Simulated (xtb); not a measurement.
# C3H9O4W (WO(OMe)3): GFN-FF

Wanted: a geometry optimisation of C3H9O4W (WO(OMe)3). 

The results are computed with xtb 6.7.1.

3 further runs of the same task are left out: 3 set aside as unsound or not needed.

### 1 Starting point

C3H9O4W has 17 atoms, charge 0, and is taken as a doublet. As SMILES, `C[O][W](=[O])([O]C)[O]C`. All atoms were displaced at random from a relaxed shape. The run starts from this shape.

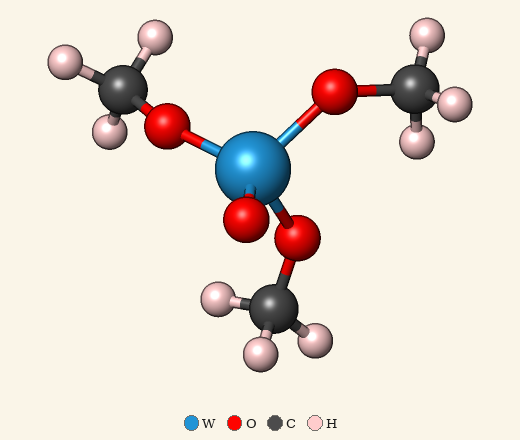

Viewed from a chosen angle; tungsten blue, oxygen red, carbon dark grey, hydrogen pink.

### 2 A geometry optimisation at GFN-FF

File start.xyz:

```xyz
17

W     -0.09967000     0.12229000     1.22460000
O      0.58566000     0.05159000     2.68529000
O      1.29394000    -0.11642000    -0.05563000
C      2.18024000    -1.10446000    -0.22643000
H      2.74808000    -1.40161000     0.68139000
H      2.98476000    -0.94871000    -1.02174000
H      1.61922000    -1.98714000    -0.53108000
O     -0.63000000     1.85712000     0.69113000
C     -0.04996000     2.85438000    -0.23087000
H      0.47212000     3.55770000     0.44579000
H     -0.74971000     3.26078000    -0.94404000
H      0.76712000     2.29100000    -0.81478000
O     -1.37916000    -1.07998000     0.53610000
C     -2.24949000    -1.73968000    -0.32523000
H     -3.11016000    -2.25624000     0.22816000
H     -1.70777000    -2.47142000    -0.94893000
H     -2.77943000    -1.03349000    -1.03954000
```

Started as:

```bash
$ xtb start.xyz --gfnff --uhf 1 -o tight | tee xtb.out
```

The log of the run:

```text
* xtb version 6.7.1
[...]
   *** GEOMETRY OPTIMIZATION CONVERGED AFTER 56 ITERATIONS ***
[...]
         ::                     SUMMARY                     ::
         :::::::::::::::::::::::::::::::::::::::::::::::::::::
         :: total energy              -2.385363553622 Eh    ::
         :: gradient norm              0.000286991122 Eh/a0 ::
         ::.................................................::
         :: bond energy               -2.177031251270 Eh    ::
         :: angle energy               0.001144974429 Eh    ::
         :: torsion energy             0.000083638489 Eh    ::
         :: repulsion energy           0.090994192231 Eh    ::
         :: electrostat energy        -0.294575709570 Eh    ::
         :: dispersion energy         -0.007869608786 Eh    ::
         :: HB energy                  0.000000000000 Eh    ::
         :: XB energy                  0.000000000000 Eh    ::
         :: bonded atm energy          0.001890210856 Eh    ::
         :: external energy            0.000000000000 Eh    ::
         :: add. restraining           0.000000000000 Eh    ::
         :: total charge               0.000000000000 e     ::
[...]
molecular dipole:
                 x           y           z       tot (Debye)
 q only:        0.055      -0.384      -1.024       2.783
           -------------------------------------------------
          |                Geometry Summary                 |
[...]
          | TOTAL ENERGY               -2.385363553622 Eh   |
          | GRADIENT NORM               0.000286991122 Eh/α |
           -------------------------------------------------
########################################################################
[WARNING] Runtime exception occurred
-1- gfnff_setup: Could not read topology file.
########################################################################
[...]
```

Standard error:

```text
normal termination of xtb
```

It also wrote xtbopt.xyz:

```text
17
 energy: -2.385363553622 gnorm: 0.000286991122 xtb: 6.7.1
W           -0.08007840127001        0.19939166500581        0.46129659185138
O            0.19655560207215        0.24860741741371        2.23194678676482
O            1.58491418402102       -0.31571594520987       -0.37752921634347
C            2.41813997853850       -1.39790181158736       -0.17646752358998
H            2.72964529985114       -1.41735944952625        0.87019170795019
H            3.29249850190826       -1.29425168347787       -0.82125003097239
H            1.88179574946275       -2.31621382717366       -0.42324884630180
O           -0.56966850223049        1.95848898692052       -0.17028698960118
C            0.03565159868654        3.19199887341698       -0.04049047721643
H            0.12972122632874        3.43263753291017        1.02061651111076
H           -0.58236193629304        3.94160836258667       -0.53747237324868
H            1.02343316903910        3.15800824192135       -0.50449593399953
O           -1.41408403074982       -1.10475189606636       -0.01155115524916
C           -2.48128380459356       -1.94513768470894       -0.24685178666840
H           -2.78746949545495       -2.40014796453430        0.69605003458196
H           -2.17668430148857       -2.71908360189195       -0.95228723845120
H           -3.30493483783076       -1.36446721600001       -0.66398006061878
```

Run time: 0.067 s. Hardware: 1 thread of Intel Xeon at 2.50GHz (Skylake/Cascade Lake), shared host.

The path in brief:

| step | energy from the first frame kept (eV) |
| --- | --- |
| 0 | 0.0000 |
| 3 | -0.7541 |
| 6 | -0.7988 |
| 9 | -0.8236 |
| 12 | -0.8587 |
| 15 | -0.8717 |
| 18 | -0.8834 |
| 21 | -0.8864 |
| 24 | -0.8889 |
| 27 | -0.8911 |
| 30 | -0.7133 |
| 33 | -0.8322 |
| 36 | -0.8412 |
| 39 | -0.8439 |
| 42 | -0.8542 |
| 45 | -0.8908 |
| 48 | -0.8937 |
| 51 | -0.8942 |
| 54 | -0.8945 |
| 55 | -0.8945 |

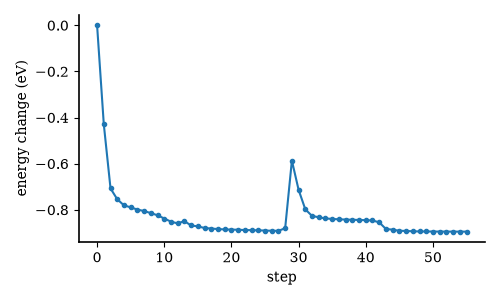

Energy along the run.

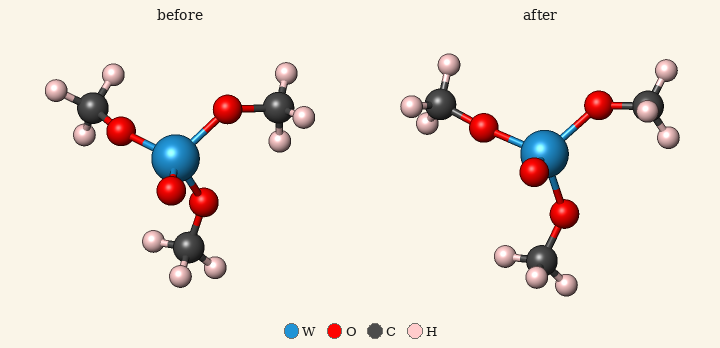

Before and after, at one scale.

After the run. Bond lengths: W1–O2 1.793 Å, W1–O3 1.934 Å, O3–C4 1.381 Å, W1–O8 1.932 Å, O8–C9 1.380 Å, W1–O13 1.925 Å, O13–C14 1.379 Å, C4–H5 1.092 Å, C4–H6 1.091 Å, C4–H7 1.092 Å, C9–H10 1.092 Å, C9–H11 1.091 Å, C9–H12 1.092 Å, C14–H15 1.091 Å, C14–H16 1.091 Å, C14–H17 1.091 Å. Some angles: O2–W1–O3 107.6°, O2–W1–O8 109.7°, O2–W1–O13 111.6°, O3–W1–O8 108.6°, O3–W1–O13 108.0°, O8–W1–O13 111.2°, W1–O3–C4 131.7°, W1–O8–C9 132.2°, W1–O13–C14 172.6°, O3–C4–H5 109.0°.

### 3 What came out

Level: GFN-FF.

| quantity | value |
| --- | --- |
| steric energy (arbitrary zero) | -2.38536 Eh |
| dipole moment (from atomic charges) | 2.78 D |
| dispersion energy | -20.66 kJ/mol |

What this shows: At the final geometry: Bond lengths: W1–O2 1.793 Å, W1–O3 1.934 Å, O3–C4 1.381 Å, W1–O8 1.932 Å, O8–C9 1.380 Å, W1–O13 1.925 Å, O13–C14 1.379 Å, C4–H5 1.092 Å, C4–H6 1.091 Å, C4–H7 1.092 Å, C9–H10 1.092 Å, C9–H11 1.091 Å, C9–H12 1.092 Å, C14–H15 1.091 Å, C14–H16 1.091 Å, C14–H17 1.091 Å. Some angles: O2–W1–O3 107.6°, O2–W1–O8 109.7°, O2–W1–O13 111.6°, O3–W1–O8 108.6°, O3–W1–O13 108.0°, O8–W1–O13 111.2°, W1–O3–C4 131.7°, W1–O8–C9 132.2°, W1–O13–C14 172.6°, O3–C4–H5 109.0°. The optimisation took 56 steps and changed the energy by -0.895 eV.
